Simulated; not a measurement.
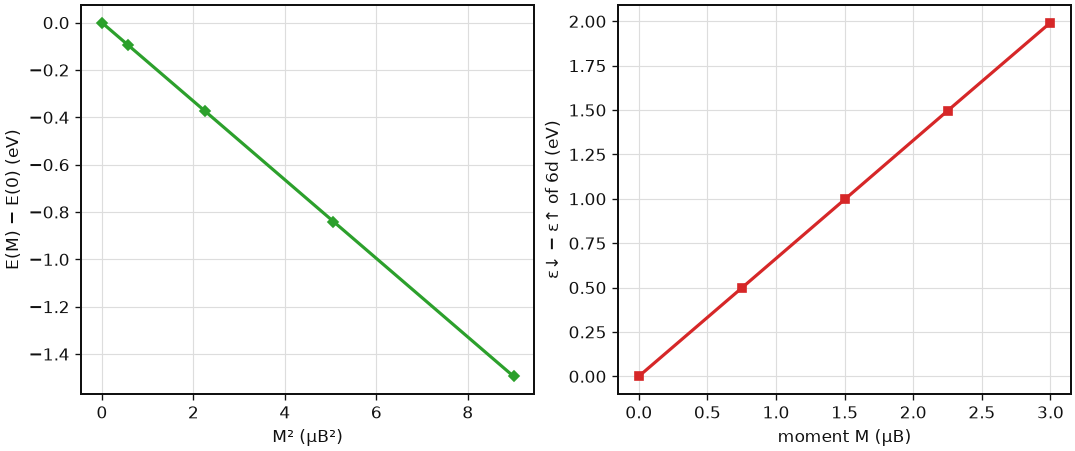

For Sg²⁺ in [Rn] 5f14 6d3 7s1, the spin moment of the 6d shell is fixed at a series of values. Level of theory: scalar-relativistic Kohn-Sham, PBE, spin-polarised, spherical densities, finite nucleus. Computed with the in-house radial solver. The plot shows the energy and the exchange splitting.

Q: What is the spin-polarisation energy, and which exchange integral follows?

A: The energy falls with the moment, to −1.49 eV at M = 3 μB, the largest moment run, in line with Hund's first rule (at fractional spins the functional's fractional-spin error adds to the fall). A fit E = −I M²/4 gives an exchange integral I of about 0.66 eV, and the exchange splitting grows nearly in proportion to M, to 1.99 eV (0.66 eV per μB).

Cost: 5 timed runs behind this took 0.41 to 0.43 s of wall time each (median 0.42 s), on one thread (processor not recorded).
